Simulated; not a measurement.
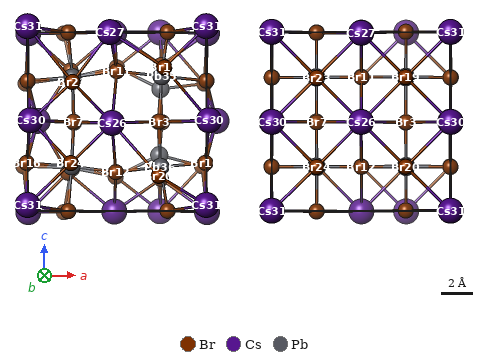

Two geometries of a defect cell of composition Br₂₄Cs₈Pb₈, drawn at one scale. One is the start of a relaxation, the other its converged end. A ball-and-stick model of the cell of the calculation (origin shifted), seen along the b axis.

Method: DFT, PBEsol, PAW, plane waves. Settings: plane-wave cutoff 420 eV; k-point mesh 1 × 1 × 1; mesh shifted by (0.25, 0.25, 0.25); no spin polarisation; atoms relaxed in a fixed cell; force threshold 0.03 eV/Å; at most 80 steps.

> Which geometry has the lower energy?

The left one is the relaxed one. The atoms of the start lie slightly off their symmetric places, so part of the fall in energy undoes that. The atom that moves furthest is a Br atom (3.06 Å along [3 1 0]). By element the largest moves are Br 3.06 Å, Pb 0.84 Å, Cs 0.68 Å. The cell doesn't change. Some distances before and after: Br–Pb 5.117 → 2.875 Å, Br–Pb 5.085 → 2.862 Å, Br–Cs 5.862 → 3.663 Å, Br–Cs 4.158 → 5.938 Å. New bonds form, among them: Br–Cs (5.86 → 3.66 Å), Br–Pb (5.08 → 2.86 Å), Br–Pb (5.12 → 2.88 Å). Bonds break, among them: Br–Cs (4.16 → 5.94 Å). Bond angles that change, for instance: Pb–Br–Pb 178.9° → 97.0°, Br–Pb–Br 90.1° → 163.0°, Br–Pb–Br 89.7° → 161.7°. The energy falls by 6.362 eV per cell of the calculation in 30 accepted moves (33 points after the start). The largest force component goes from 3.4 to 0.022 eV/Å. 3 steps only repeated the SCF at the same geometry. The run took 27 s on 1 × NVIDIA H100 80GB HBM3 with 4 threads of AMD EPYC 7R13 Processor, peak memory 1.6 GiB.
